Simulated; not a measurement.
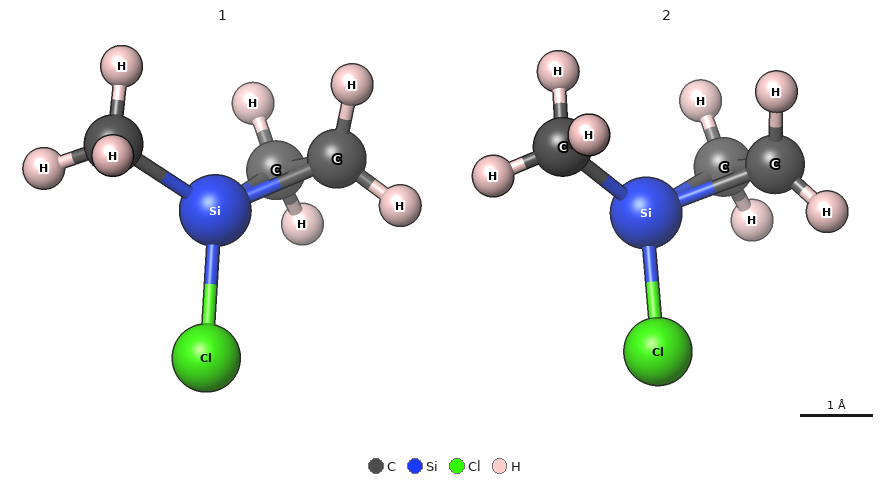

Two geometries of C₃H₇ClSi (coarse preliminary run), drawn at one scale. One is the start of a relaxation, the other its converged end. A ball-and-stick model, seen from a free direction.

Computed with an electronic-structure code, RKS PBE-D4/def2-SVP. (force threshold 0.03 eV/Å; at most 200 steps)

### Which geometry has the lower energy?

Structure 1 is the relaxed one. The start comes from a force field. The energy falls by 0.864 eV in 7 geometry steps. Largest force component: 5 eV/Å at the start, 0.0058 eV/Å at the end. The atom that moves furthest after the best rigid fit is an H atom (0.54 Å). Largest moves by element: H 0.54 Å, Si 0.31 Å, Cl 0.18 Å, C 0.11 Å. Near-neighbour distances that change, for instance: C–Si 1.777 → 1.870 Å, Cl–Si 1.994 → 2.085 Å, C–H 1.021 → 1.104 Å, C–Si 1.919 → 1.856 Å. Among the angles between lasting bonds that change: Cl–Si–C 105.4° → 117.3°, Si–C–H 109.3° → 120.2°, C–C–H 124.3° → 115.8°.

The run behind this (12 atoms in its input) needed 9.5 s (wall time) on 4 threads of Arm Neoverse V2. Command: `dft run in.yaml --threads 4 --pin off --events-out ev --progress --plain --max-ram 10444MiB`. The host was shared, and the program was a development build.
